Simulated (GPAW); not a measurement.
# MoS2 (2H monolayer): changed settings of a GW run in GPAW

Aim: change inputs of a GW run on MoS2 (2H monolayer) and see what moves.

Main program and level: GPAW 26.7.0; PBE and many-body steps on it, plane waves.

### Step 1. The starting structure

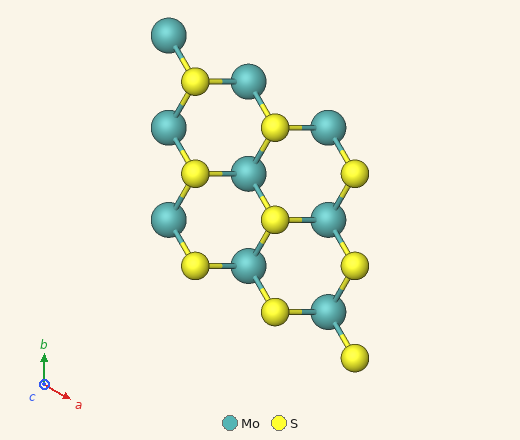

Start, viewed from above; molybdenum teal, sulfur yellow. 3×3×1 cells are drawn.

The cell holds 3 atoms: 1 Mo and 2 S. Its edges and angles: a = 3.183 Å, b = 3.183 Å, c = 14.400 Å, α = 90.0°, β = 90.0°, γ = 120.0°. Vacuum lies along c.

Structure file:

```
Mo S
1.0
     3.18258    0.00000    0.00000
    -1.59129    2.75620    0.00000
     0.00000    0.00000   14.40000
Mo S
1 2
Direct
  0.33333 0.66667 0.50000
  0.66667 0.33333 0.60857
  0.66667 0.33333 0.39143
```

The structure was relaxed with PBE. The runs that relaxed it are not among those shown.

### Step 2. Base

This step: GPAW 26.7.0; G0W0 on PBE, plane waves, PAW.

Now the one-shot GW correction: screening in the RPA, then the self-energy of the levels asked for.

The input, run.py:

```python
import json
import numpy as np
from gpaw.mpi import world
from gpaw.response.g0w0 import G0W0

gw = G0W0('full.gpw',
    filename='gw',
    kpts=[0, 6],
    bands=(11, 15),
    ecut=24,
    nbands=33,
    truncation='2D',
    integrate_gamma='sphere',
    q0_correction=True,
    frequencies={'type': 'nonlinear', 'domega0': 0.15, 'omega2': 15.0},
    eta=0.1,
    nblocksmax=True)
gw.calculate()
res = {mode: {k: v for k, v in r.items() if k != 'sigma_eskwn'}
       for mode, r in gw.all_results.items()}

if world.rank == 0:
    with open('result.json', 'w') as f:
        json.dump(res, f, default=lambda x: x.tolist())
```

Launch:

```console
mpirun -n 8 gpaw python run.py
```

Numbers of over 12 decimals in the logs are rounded to 6 here.

Output:

```text
Using integrator: PointIntegrator
NonLinearFrequencyDescriptor(from 0.000 to 78.187 eV, 166 points)
Nonperiodic BCs:  [False False  True]
Using integrator: PointIntegrator
NonLinearFrequencyDescriptor(from 0.000 to 78.187 eV, 166 points)
Nonperiodic BCs:  [False False  True]
Applying analytical 2D correction to W:
    Evaluating Gamma point contribution to W on a 19x19x1 grid
  ___  _ _ _
 |   || | | |
 | | || | | |
 |__ ||_____|
 |___|

BZ k-points: Symmetries present (total): 12

  [... matrices ...]
81 k-points: 9 x 9 x 1 Monkhorst-Pack grid
12 k-points in the irreducible part of the Brillouin zone
       k-points in crystal coordinates                weights
   0:     0.00000000    0.00000000    0.00000000          1/81
   1:     0.11111111    0.00000000    0.00000000          6/81
   2:     0.22222222   -0.11111111    0.00000000          6/81
   3:     0.22222222    0.00000000    0.00000000          6/81
   4:     0.33333333   -0.11111111    0.00000000         12/81
   5:     0.33333333    0.00000000    0.00000000          6/81
   6:     0.33333333    0.33333333    0.00000000          2/81
   7:     0.44444444   -0.22222222    0.00000000          6/81
   8:     0.44444444   -0.11111111    0.00000000         12/81
   9:     0.44444444    0.00000000    0.00000000          6/81
          ...
  11:     0.44444444    0.44444444    0.00000000          6/81

Distributing spins, k-points and bands (1 x 2 x 4) over 2 processes
Number of blocks: 4

Quasi particle states:
k-points (IBZ indices): [0, 6]
Band range: (11, 15)
  [... matrices ...]
Computational parameters:
Plane wave cut-off: 24 eV
Number of bands: 33
Coulomb cutoff: 2D
Broadening: 0.1 eV

fxc modes: GW
Kernel: RPA
Using full-frequency real axis integration
Summing all q:

Calculating screened Coulomb potential
2D Coulomb truncation
NonLinearFrequencyDescriptor(from 0.000 to 78.187 eV, 166 points)
Removing empty qpoint cache files...

Calculating chi0 body with:
    Ground state adapter containing:
    Number of spins: 1
    Number of kpoints: 81
    Number of irreducible kpoints: 12
    Number of completely occupied states: 13
    Number of partially occupied states: 13
    Occupied states memory: 3.65625 M / cpu

    Linear response parametrization:
    q_c: [0.0, 0.0, 0.0]
    Number of frequency points: 166
    Planewave cutoff: 24.0
    Number of bands: 33
    Number of planewaves: 41
    Broadening (eta): 0.1
    comm.size: 8
    kncomm.size: 2
    blockcomm.size: 4

    Memory estimate of potentially large arrays:
        chi0_wGG: 1.064476 M / cpu
Integrating chi0 body.

Symmetries of q_c:
    Direct symmetries (Uq -> q): 12
    Indirect symmetries (TUq -> q): 12
In total 24 allowed symmetries.

  [... matrices ...]
12 groups of equivalent kpoints. 85.185185% reduction.

Integral kind: spectral function
Integrating chi0 head and wings.

Symmetries of q_c:
    Direct symmetries (Uq -> q): 12
    Indirect symmetries (TUq -> q): 12
In total 24 allowed symmetries.

  [... matrices ...]
12 groups of equivalent kpoints. 85.185185% reduction.

Integral kind: spectral function wings

Calculating chi0 body with:
    Ground state adapter containing:
    Number of spins: 1
    Number of kpoints: 81
    Number of irreducible kpoints: 12
    Number of completely occupied states: 13
    Number of partially occupied states: 13
    Occupied states memory: 3.65625 M / cpu

[... the further q-points ...]

Results:
f:      Occupation numbers
eps:     KS-eigenvalues [eV]
vxc:     KS vxc [eV]
exx:     Exact exchange [eV]
sigma:   Self-energies [eV]
dsigma:  Self-energy derivatives
Z:       Renormalization factors
qp:      QP-energies [eV]

k-point 0 (0): (0.000, 0.000, 0.000)                GW
band       f     eps     vxc     exx   sigma  dsigma       Z      qp
                                                                   GW
  11   1.000  -1.715 -18.574 -20.160   2.479  -0.357   0.737  -1.057
  12   1.000  -0.245 -17.711 -18.646   1.814  -0.356   0.738   0.403
  13   0.000   2.515 -18.499 -13.739  -2.341  -0.352   0.740   4.304
  14   0.000   2.515 -18.499 -13.739  -2.342  -0.352   0.740   4.303

k-point 1 (6): (0.333, 0.333, 0.000)                GW
band       f     eps     vxc     exx   sigma  dsigma       Z      qp
                                                                   GW
  11   1.000  -2.366 -16.842 -19.843   3.374  -0.416   0.706  -2.103
  12   1.000  -0.256 -18.930 -19.229   1.495  -0.347   0.742   0.633
  13   0.000   1.410 -20.597 -16.278  -1.807  -0.365   0.733   3.251
  14   0.000   2.809 -17.958 -12.765  -2.819  -0.358   0.736   4.556
```

Elapsed: 30 s, on 8 MPI ranks of Intel Xeon Platinum 8375C at 2.90GHz (Ice Lake), shared host; peak memory 2.9 GiB; 3.9 min of CPU time.

Numbers from this step:

```yaml
g0w0_gap_on_the_points_computed: 2.618 eV
least_direct_g0w0_gap_on_the_computed_points: 2.618 eV
z_at_the_valence_top: 0.7424
z_at_the_conduction_bottom: 0.7327
starting_gap_on_the_mesh: 1.655 eV
k_of_the_valence_top: 0.3333, 0.3333, 0
k_of_the_conduction_bottom: 0.3333, 0.3333, 0
```

The gap on the mesh goes from 1.65 eV to 2.62 eV, a correction of +0.96 eV.

### Step 3. Unknown treatment of q = 0

Changes to run.py since step 2:

```diff
@@ -9,6 +9,6 @@
     bands=(11, 15),
-    ecut=24,
-    nbands=33,
+    ecut=32,
+    nbands=51,
     truncation='2D',
-    integrate_gamma='sphere',
+    integrate_gamma='analytic',
     q0_correction=True,
```

Launch:

```console
mpirun -n 8 gpaw python run.py
```

Output:

```text

--- the script ended with ---
KeyError: 'analytic'
```

Wall time 12 s (8 MPI ranks); peak memory 0.95 GiB.

The run stopped with an error after 12 s.

The fault put into this input: unknown treatment of q = 0.

### Step 4. The runs together

Times are wall times on 8 MPI ranks of Intel Xeon Platinum 8375C at 2.90GHz (Ice Lake), shared host, good to a factor of about two.

```
 run   mesh  bands  screening cutoff (eV)  DFT gap (eV)  gap on the mesh (eV)  direct (eV)  time
base  9×9×1     33                     24         1.655                 2.618        2.618  30 s
```

### Step 5. Summary of results

- base: 2.618 eV
- known limits: not at the basis limit; no spin-orbit coupling

What this shows: Bands and cutoff are finite, so the gap is not at the basis limit. The miss can reach some tenths of an eV and take either sign; the mesh is an error of its own. These stock PAW sets were not made for GW. In the G0W0 run levels were corrected at 2 k points alone, so a gap called «on the mesh» is the least over those, and an edge elsewhere would be missed. Mesh or cutoff lie under what a gap needs, so these runs test behaviour and cost; their gaps are not to be quoted. The many-body steps are scalar-relativistic: spin-orbit coupling is not in them.

[Paths, hosts, dates, memory and timing lines, banners, echoed tables and standing remarks are left out of the program output.]

[Logs are printed without paths, hosts, clocks, repeated set-up lines and the standing remarks that a program may print on its own settings, such as how far it seeks lower states.]

[Runs of the session that timed out or met a known fault of the program may be left out.]

[Hosts, paths, dates, database ids (printed as entryN), source tags and the programs' standing remarks are cut or masked in the printed files.]
